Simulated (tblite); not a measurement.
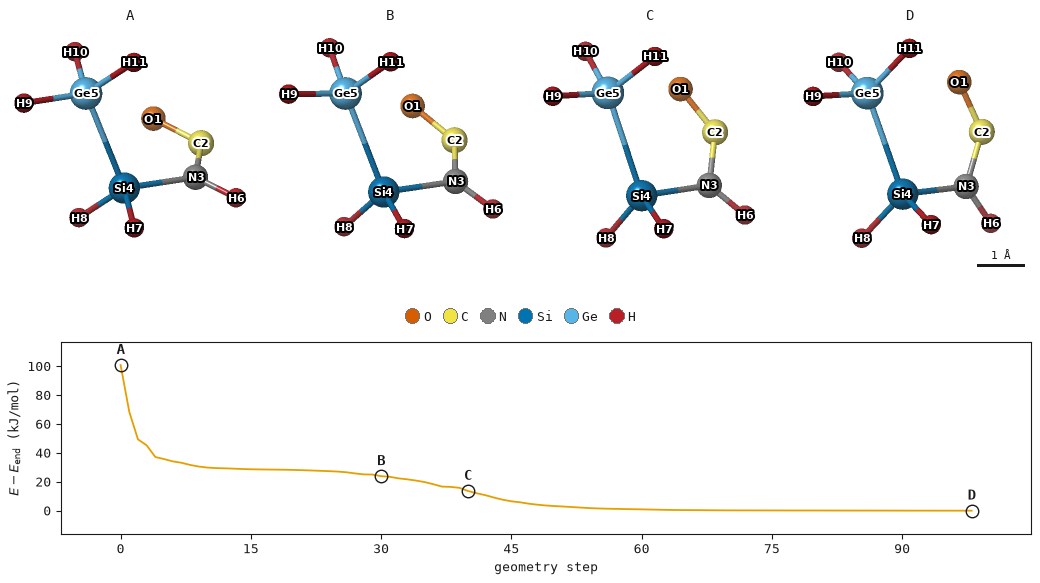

Frames of a relaxation of CH6GeNOSi (multiplicity 2), marked on the history of the run. A ball-and-stick model, seen from a free direction.

Method: GFN2-xTB geometry optimisation, gas phase (tblite). 

### Describe the path.

Over 98 geometry steps the energy falls by 100.8 kJ/mol. The atom that moves furthest after the best rigid fit is O1 (1.64 Å). By element the largest moves are O 1.64 Å, H 1.19 Å, C 0.61 Å, N 0.34 Å, Ge 0.32 Å, Si 0.16 Å. Some distances before and after: O1–Ge5 3.649 → 2.604 Å, C2–N3 1.418 → 1.313 Å, O1–C2 1.277 → 1.200 Å, Ge5–H11 1.556 → 1.492 Å. Bond angles that change, for instance: O1–C2–N3 120.5° → 129.2°, Ge5–Si4–H8 109.0° → 117.7°, Si4–Ge5–H11 108.9° → 117.4°. Among other motions, groups turn about N3–Si4 by about 60°. The run took 0.53 s on 1 thread of Arm Neoverse V1 (shared host). From step 0 to 30: O1 moves most (0.60 Å), energy −76.9 kJ/mol. From step 30 to 40: O1 moves most (0.63 Å), energy −10.2 kJ/mol. From step 40 to 98: O1 moves most (0.55 Å), energy −13.6 kJ/mol.

```csv
step,"E − E(0), kJ/mol"
0,0.00
1,-32.38
2,-51.47
3,-55.57
4,-63.66
5,-65.07
6,-66.67
7,-67.63
8,-69.14
9,-70.26
10,-70.97
15,-72.14
19,-72.49
24,-73.45
29,-75.79
33,-79.09
38,-84.34
42,-90.07
47,-95.97
52,-98.31
56,-99.43
61,-100.02
66,-100.42
70,-100.60
75,-100.65
79,-100.68
84,-100.73
89,-100.75
93,-100.78
98,-100.81
```
